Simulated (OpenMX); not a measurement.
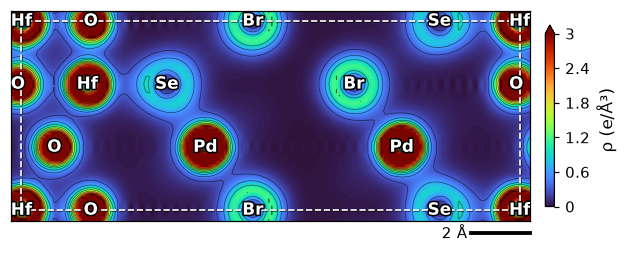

Figure. Hf2Pd2Se2Br2O3. Valence electron density on the (110) plane of the conventional cell.

Space group P-3m1; a generated structure, not necessarily the stable one; not relaxed (largest force 0.3 eV/Å).

Computed with OpenMX, Kohn-Sham DFT of a periodic cell, PBE, OpenMX 2013 PBE set.

Read the bonding off the picture.

Answer. Atoms in the plane: Hf, Pd, Se, Br and O.
Hf–O (2.15 Å): the density is about 0.54 e/Å³ at the midpoint.
Pd–Se (2.51 Å): the density is about 0.45 e/Å³ at the midpoint.
Pd–Br (2.70 Å): the density is about 0.32 e/Å³ at the midpoint.
Hf–Se (2.73 Å): the density is about 0.36 e/Å³ at the midpoint.
Hf–Hf (3.11 Å): ρ is about 0.16 e/Å³ halfway.
The density dies away to nearly zero in the voids.

The PBE single point behind this (11 atoms in its input) took 29 min (wall time) on one thread of AMD EPYC 7571. Command: `openmx Hf2Pd2Se2Br2O3.dat -nt 1 > Hf2Pd2Se2Br2O3.std`. The host was shared with other jobs, which can slow a run.
